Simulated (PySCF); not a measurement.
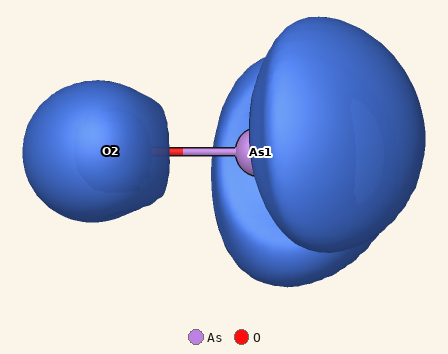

The picture shows: AsO (doublet). Isosurface of the electron localisation function at 0.75 (blue), seen from one side. Core shells and regions of very low density are left out.

Theory: PBE0/pcseg-1, non-relativistic, at a bond length of 1.646 Å (PySCF 2.14.0).

```csv
atom,x (Å),y (Å),z (Å)
As,0.0000,0.0000,-0.2896
O,0.0000,0.0000,1.3564
```

Q: Describe the localisation domains.

A: The ELF exceeds this value in one ring or bowl of non-bonding electrons around As and one region wrapped around O (its lone pairs, merged into a ring or cap).

Values along some short contacts:
As–O (1.65 Å): the ELF peaks at about 0.80 between the atoms (a short, strongly polar bond).
